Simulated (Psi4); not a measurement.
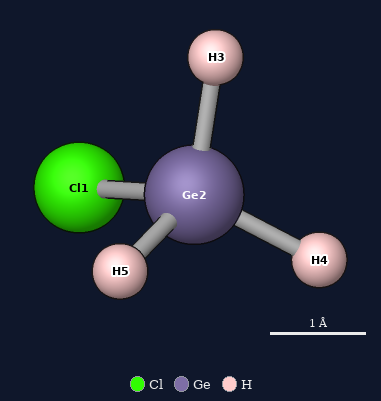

*The input geometry (ball-and-stick view, seen at a tilt; atoms are numbered from 1 in the order of the input). Sticks mark near contacts.*

GeH₃Cl (charge +1): energy and gradient calculation

The run: energy and gradient calculation of GeH₃Cl, charge +1, multiplicity 2. Method and program: B3LYP/6-31G*, UKS (Psi4 1.11).

The geometry is that of the parent species in another charge or spin state. The geometry comes from this level: PBE0-D4/def2-TZVP.

**Input (job.json)**
```
{
 "schema_name": "qcschema_input",
 "schema_version": 1,
 "molecule": {
  "schema_name": "qcschema_molecule",
  "schema_version": 2,
  "symbols": ["Cl", "Ge", "H", "H", "H"],
  "geometry": [-3.54474826, -0.04743213, 1.21188136, 0.30575769, -0.02626719, -0.1145174, 0.30311207, 1.24003828, -2.71761514, 1.16974047, -2.78488939, -0.26569549, 1.86043537, 1.47946658, 1.80790098],
  "molecular_charge": 1,
  "molecular_multiplicity": 2,
  "fix_symmetry": "c1",
  "fix_com": true,
  "fix_orientation": true
 },
 "driver": "gradient",
 "model": {
  "method": "b3lyp",
  "basis": "6-31G*"
 },
 "keywords": {
  "reference": "uks",
  "puream": true,
  "e_convergence": 1e-09,
  "d_convergence": 1e-08,
  "scf_type": "pk",
  "dft_radial_points": 99,
  "dft_spherical_points": 590,
  "maxiter": 100
 }
}
```

Launch command:
```bash
psi4 --qcschema job.json -n 1 --memory 1600MB
```

**The program's output**
```
Psi4 1.11 release

gradient() will perform analytic gradient computation.

   => Loading Basis Set <=

    Name: 6-31G*
    Role: ORBITAL
    Keyword: BASIS

         ---------------------------------------------------------
                                   SCF
                              UKS Reference
                        1 Threads,   1525 MiB Core
         ---------------------------------------------------------

  ==> Geometry <==

    Molecular point group: c1
    Full point group: C1

    Geometry (in Bohr), charge = 1, multiplicity = 2:

       Center              X                  Y                   Z               Mass
    ------------   -----------------  -----------------  -----------------  -----------------
         CL          -3.544748260000    -0.047432130000     1.211881360000    34.968852682000
         GE           0.305757690000    -0.026267190000    -0.114517400000    73.921177761000
         H            0.303112070000     1.240038280000    -2.717615140000     1.007825032230
         H            1.169740470000    -2.784889390000    -0.265695490000     1.007825032230
         H            1.860435370000     1.479466580000     1.807900980000     1.007825032230

  Running in c1 symmetry.

  Rotational constants: A =      2.59264  B =      0.11702  C =      0.11700 [cm^-1]
  Rotational constants: A =  77725.30196  B =   3508.08863  C =   3507.56715 [MHz]
  Nuclear repulsion =  176.393822154375727

  Charge       = 1
  Multiplicity = 2
  Electrons    = 51
  Nalpha       = 26
  Nbeta        = 25

  ==> Algorithm <==

  SCF Algorithm Type is PK.
  DIIS enabled.
  MOM disabled.
  Fractional occupation disabled.
  Guess Type is SAD.
  Energy threshold   = 1.00e-09
  Density threshold  = 1.00e-08
  Integral threshold = 1.00e-12

  ==> Primary Basis <==

  Basis Set: 6-31G*
    Blend: 6-31G*
    Number of shells: 26
    Number of basis functions: 56
    Number of Cartesian functions: 60
    Spherical Harmonics?: true
    Max angular momentum: 2

  ==> DFT Potential <==

   => LibXC <=

    Version 7.1.2

   => Composite Functional: B3LYP <=

    B3LYP Hyb-GGA Exchange-Correlation Functional

    Deriv               =              1
    GGA                 =           TRUE
    Meta                =          FALSE

    Exchange Hybrid     =           TRUE
    MP2 Hybrid          =          FALSE

   => Exchange Functionals <=

    0.0800   Slater exchange
    0.7200         Becke 88

   => Exact (HF) Exchange <=

    0.2000               HF

   => Correlation Functionals <=

    0.1900   Vosko, Wilk & Nusair (VWN5_RPA)
    0.8100   Lee, Yang & Parr

   => LibXC Density Thresholds  <==

    XC_HYB_GGA_XC_B3LYP:  1.00E-15

   => Molecular Quadrature <=

    Radial Scheme          =       TREUTLER
    Pruning Scheme         =           NONE
    Nuclear Scheme         =       TREUTLER

    Blocking Scheme        =         OCTREE
    BS radius alpha        =              1
    Pruning alpha          =              1
    Radial Points          =             99
    Spherical Points       =            590
    Total Points           =         277881
    Total Blocks           =           2075
    Max Points             =            256
    Max Functions          =             55
    Weights Tolerance      =       1.00E-15

  ==> Integral Setup <==

  Using in-core PK algorithm.
   Calculation information:
      Number of atoms:                   5
      Number of AO shells:              26
      Number of primitives:             82
      Number of atomic orbitals:        60
      Number of basis functions:        56

      Integral cutoff                 1.00e-12
      Number of threads:                 1

  Performing in-core PK
  Using 2548812 doubles for integral storage.
  We computed 57770 shell quartets total.
  Whereas there are 61776 unique shell quartets.

  ==> DiskJK: Disk-Based J/K Matrices <==

    J tasked:                  Yes
    K tasked:                  Yes
    wK tasked:                  No
    Memory [MiB]:              789
    Schwarz Cutoff:          1E-12

  Cached 100.0% of DFT collocation blocks in 0.347 [GiB].

  Minimum eigenvalue in the overlap matrix is 2.3634347959E-02.
  Reciprocal condition number of the overlap matrix is 6.4061537153E-03.
    Using symmetric orthogonalization.

  ==> Pre-Iterations <==

  SCF Guess: Superposition of Atomic Densities via on-the-fly atomic UHF (no occupation information).

   -------------------------
    Irrep   Nso     Nmo
   -------------------------
     A         56      56
   -------------------------
    Total      56      56
   -------------------------

  ==> Iterations <==

                        Total Energy        Delta E     RMS |[F,P]|

   @UKS iter SAD: -2535.49084896338491   -2.53549e+03   0.00000e+00
   @UKS iter   1: -2536.92489072372791   -1.43404e+00   4.80961e-02 DIIS/ADIIS
   @UKS iter   2: -2532.77136795248225    4.15352e+00   9.94746e-02 DIIS/ADIIS
   @UKS iter   3: -2538.15499969206076   -5.38363e+00   1.80465e-02 DIIS/ADIIS
   @UKS iter   4: -2538.29885030815103   -1.43851e-01   5.69287e-03 DIIS/ADIIS
   @UKS iter   5: -2538.37630987735929   -7.74596e-02   1.02841e-03 DIIS/ADIIS
   @UKS iter   6: -2538.37839239907407   -2.08252e-03   2.90264e-04 DIIS/ADIIS
   @UKS iter   7: -2538.37855693026950   -1.64531e-04   1.23573e-04 DIIS/ADIIS
   @UKS iter   8: -2538.37858874616040   -3.18159e-05   5.05087e-05 DIIS
   @UKS iter   9: -2538.37859560592415   -6.85976e-06   1.17260e-05 DIIS
   @UKS iter  10: -2538.37859604125151   -4.35327e-07   2.35343e-06 DIIS
   @UKS iter  11: -2538.37859606693792   -2.56864e-08   7.28662e-07 DIIS
   @UKS iter  12: -2538.37859607443716   -7.49924e-09   4.38448e-07 DIIS
   @UKS iter  13: -2538.37859607790460   -3.46745e-09   3.71337e-07 DIIS
   @UKS iter  14: -2538.37859608410145   -6.19684e-09   3.69221e-07 DIIS
   @UKS iter  15: -2538.37859609419274   -1.00913e-08   3.62271e-07 DIIS
   @UKS iter  16: -2538.37859619072697   -9.65342e-08   3.29212e-07 DIIS
   @UKS iter  17: -2538.37859638621694   -1.95490e-07   3.27343e-07 DIIS
   @UKS iter  18: -2538.37859638829104   -2.07410e-09   2.72679e-07 DIIS
   @UKS iter  19: -2538.37859647796495   -8.96739e-08   7.02591e-07 DIIS
   @UKS iter  20: -2538.37859648106769   -3.10274e-09   4.00319e-07 DIIS
   @UKS iter  21: -2538.37859648239237   -1.32468e-09   1.03220e-07 DIIS
   @UKS iter  22: -2538.37859648250196   -1.09594e-10   2.02385e-08 DIIS
   @UKS iter  23: -2538.37859648250151    4.54747e-13   1.58194e-08 DIIS
   @UKS iter  24: -2538.37859648250515   -3.63798e-12   2.46049e-09 DIIS
  Energy and wave function converged.

  ==> Post-Iterations <==

   Electrons on quadrature grid:
      Nalpha   =   25.9999998908 ; deviation = -1.092e-07
      Nbeta    =   24.9999999183 ; deviation = -8.168e-08
      Ntotal   =   50.9999998091 ; deviation = -1.909e-07

   @Spin Contamination Metric:   5.476755041E-03
   @S^2 Expected:                7.500000000E-01
   @S^2 Observed:                7.554767550E-01
   @S   Expected:                5.000000000E-01
   @S   Observed:                5.000000000E-01

    Orbital Energies [Eh]
    ---------------------

    Alpha Occupied:

       1A   -399.013421     2A   -101.844254     3A    -50.092050
       4A    -44.616653     5A    -44.615303     6A    -44.614253
       7A     -9.774427     8A     -7.541569     9A     -7.531093
      10A     -7.524125    11A     -6.522589    12A     -4.696972
      13A     -4.692375    14A     -4.688997    15A     -1.501227
      16A     -1.498695    17A     -1.495486    18A     -1.492123
      19A     -1.491892    20A     -1.128367    21A     -0.825374
      22A     -0.668246    23A     -0.657140    24A     -0.632812
      25A     -0.605796    26A     -0.574979

    Alpha Virtual:

      27A     -0.257081    28A     -0.179905    29A     -0.155097
      30A     -0.149140    31A     -0.059408    32A     -0.043113
      33A     -0.036109    34A     -0.035207    35A      0.140558
      36A      0.149976    37A      0.150186    38A      0.226742
      39A      0.246734    40A      0.312455    41A      0.364083
      42A      0.371281    43A      0.440152    44A      0.545569
      45A      0.546417    46A      0.625057    47A      0.654709
      48A      0.722209    49A      0.842155    50A      0.866820
      51A      0.984747    52A      3.028446    53A      3.031060
      54A      3.141820    55A      3.143728    56A      3.185670

    Beta Occupied:

       1A   -399.013411     2A   -101.839020     3A    -50.091804
       4A    -44.616485     5A    -44.614822     6A    -44.614152
       7A     -9.769493     8A     -7.528030     9A     -7.525216
      10A     -7.521140    11A     -6.522278    12A     -4.696782
      13A     -4.691520    14A     -4.688859    15A     -1.500898
      16A     -1.497464    17A     -1.495414    18A     -1.491832
      19A     -1.491332    20A     -1.094739    21A     -0.812461
      22A     -0.644912    23A     -0.623362    24A     -0.608847
      25A     -0.564237

    Beta Virtual:

      26A     -0.507542    27A     -0.251638    28A     -0.170085
      29A     -0.145819    30A     -0.144559    31A     -0.054340
      32A     -0.040166    33A     -0.035916    34A     -0.032521
      35A      0.151380    36A      0.151986    37A      0.156530
      38A      0.250897    39A      0.251397    40A      0.321754
      41A      0.372537    42A      0.374345    43A      0.446037
      44A      0.589029    45A      0.591447    46A      0.660952
      47A      0.662714    48A      0.740315    49A      0.868695
      50A      0.875369    51A      0.997934    52A      3.029112
      53A      3.030780    54A      3.142878    55A      3.143956
      56A      3.185702

    Final Occupation by Irrep:
              A
    DOCC [    25 ]
    SOCC [     1 ]
    NA   [    26 ]
    NB   [    25 ]

  @UKS Final Energy: -2538.37859648250515

   => Energetics <=

    Nuclear Repulsion Energy =            176.3938221543757265
    One-Electron Energy =               -3868.3451263749866484
    Two-Electron Energy =                1240.5607124868663504
    DFT Exchange-Correlation Energy =     -86.9880047487607300
    Empirical Dispersion Energy =           0.0000000000000000
    VV10 Nonlocal Energy =                  0.0000000000000000
    Total Energy =                      -2538.3785964825051451

  UHF NO Occupations:
  HONO-2 :   24  A 1.9995728
  HONO-1 :   25  A 1.9980482
  HONO-0 :   26  A 1.0000000
  LUNO+0 :   27  A 0.0019518
  LUNO+1 :   28  A 0.0004272
  LUNO+2 :   29  A 0.0001391
  LUNO+3 :   30  A 0.0001225

Computation Completed

Properties will be evaluated at   0.000000,   0.000000,   0.000000 [a0]

Properties computed using the SCF density matrix

 Multipole Moments:

 ------------------------------------------------------------------------------------
     Multipole            Electronic (a.u.)      Nuclear  (a.u.)        Total (a.u.)
 ------------------------------------------------------------------------------------

 L = 1.  Multiply by 2.5417464519 to convert [e a0] to [Debye]
 Dipole X            :         46.5234378          -47.1431864           -0.6197486
 Dipole Y            :          1.7712520           -1.7122808            0.0589711
 Dipole Z            :        -15.4085841           15.7620167            0.3534326
 Magnitude           :                                                    0.7158775

 ------------------------------------------------------------------------------------

	total time  =         15 seconds =       0.25 minutes

         ------------------------------------------------------------
                                   SCF GRAD
         ------------------------------------------------------------

  ==> Geometry <==

    Molecular point group: c1
    Full point group: C1

    Geometry (in Bohr), charge = 1, multiplicity = 2:

       Center              X                  Y                   Z               Mass
    ------------   -----------------  -----------------  -----------------  -----------------
         CL          -3.544748260000    -0.047432130000     1.211881360000    34.968852682000
         GE           0.305757690000    -0.026267190000    -0.114517400000    73.921177761000
         H            0.303112070000     1.240038280000    -2.717615140000     1.007825032230
         H            1.169740470000    -2.784889390000    -0.265695490000     1.007825032230
         H            1.860435370000     1.479466580000     1.807900980000     1.007825032230

  Nuclear repulsion =  176.393822154375727

  ==> Basis Set <==

  Basis Set: 6-31G*
    Blend: 6-31G*
    Number of shells: 26
    Number of basis functions: 56
    Number of Cartesian functions: 60
    Spherical Harmonics?: true
    Max angular momentum: 2

  ==> DirectJKGrad: Integral-Direct SCF Gradients <==

    Gradient:                    1
    J tasked:                  Yes
    K tasked:                  Yes
    wK tasked:                  No
    Integrals threads:           1
    Schwarz Cutoff:          1E-12

  ==> DFT Potential <==

   => LibXC <=

    Version 7.1.2

   => Composite Functional: B3LYP <=

    B3LYP Hyb-GGA Exchange-Correlation Functional

    Deriv               =              1
    GGA                 =           TRUE
    Meta                =          FALSE

    Exchange Hybrid     =           TRUE
    MP2 Hybrid          =          FALSE

   => Exchange Functionals <=

    0.0800   Slater exchange
    0.7200         Becke 88

   => Exact (HF) Exchange <=

    0.2000               HF

   => Correlation Functionals <=

    0.1900   Vosko, Wilk & Nusair (VWN5_RPA)
    0.8100   Lee, Yang & Parr

   => LibXC Density Thresholds  <==

    XC_HYB_GGA_XC_B3LYP:  1.00E-15

   => Molecular Quadrature <=

    Radial Scheme          =       TREUTLER
    Pruning Scheme         =           NONE
    Nuclear Scheme         =       TREUTLER

    Blocking Scheme        =         OCTREE
    BS radius alpha        =              1
    Pruning alpha          =              1
    Radial Points          =             99
    Spherical Points       =            590
    Total Points           =         277881
    Total Blocks           =           2075
    Max Points             =            256
    Max Functions          =             55
    Weights Tolerance      =       1.00E-15

  -Total Gradient:
     Atom            X                  Y                   Z
    ------   -----------------  -----------------  -----------------
       1        0.015460157078    -0.001668190787    -0.008221578075
       2       -0.018100478219     0.013546014791     0.028785767563
       3        0.004085266705    -0.008057868126     0.000318360501
       4        0.001296351384     0.004872895658    -0.007546289082
       5       -0.002742951556    -0.008693430848    -0.013336005813

	total time  =          3 seconds =       0.05 minutes

    Psi4 run time: 0:00:18.16
```

**File result.json**
```
{
 "driver": "gradient",
 "model": {
  "method": "b3lyp",
  "basis": "6-31G*"
 },
 "success": true,
 "return_result": [0.015460157077683445, -0.0016681907874379737, -0.008221578074744725, -0.018100478219128885, 0.013546014790574035, 0.028785767563370437, 0.004085266704829134, -0.00805786812584762, 0.00031836050053982157, 0.0012963513841330737, 0.004872895658393106, -0.007546289081719307, -0.0027429515562547024, -0.008693430847503542, -0.013336005813145188],
 "properties": {
  "calcinfo_nbasis": 56,
  "calcinfo_nmo": 56,
  "calcinfo_nalpha": 26,
  "calcinfo_nbeta": 25,
  "calcinfo_natom": 5,
  "nuclear_repulsion_energy": 176.39382215437573,
  "return_energy": -2538.378596482505,
  "return_gradient": [0.015460157077683445, -0.0016681907874379737, -0.008221578074744725, -0.018100478219128885, 0.013546014790574035, 0.028785767563370437, 0.004085266704829134, -0.00805786812584762, 0.00031836050053982157, 0.0012963513841330737, 0.004872895658393106, -0.007546289081719307, -0.0027429515562547024, -0.008693430847503542, -0.013336005813145188],
  "scf_one_electron_energy": -3868.3451263749866,
  "scf_two_electron_energy": 1240.5607124868664,
  "scf_xc_energy": -86.98800474876073,
  "scf_dipole_moment": [-0.6197486208247227, 0.05897114922065061, 0.353432590650975],
  "scf_total_energy": -2538.378596482505,
  "scf_total_gradient": [0.015460157077683445, -0.0016681907874379737, -0.008221578074744725, -0.018100478219128885, 0.013546014790574035, 0.028785767563370437, 0.004085266704829134, -0.00805786812584762, 0.00031836050053982157, 0.0012963513841330737, 0.004872895658393106, -0.007546289081719307, -0.0027429515562547024, -0.008693430847503542, -0.013336005813145188],
  "scf_iterations": 24
 }
}
```

**Key numbers**

- outcome: converged
- total energy: −2538.378596 hartree
- basis functions: 56
- largest force: 1.882 eV/Å
- ⟨S²⟩: 0.755
- hardware: 1 thread of AMD EPYC (Zen 5), 32 GiB of memory available, shared host
- wall time: 20 s
- peak memory: 0.61 GiB
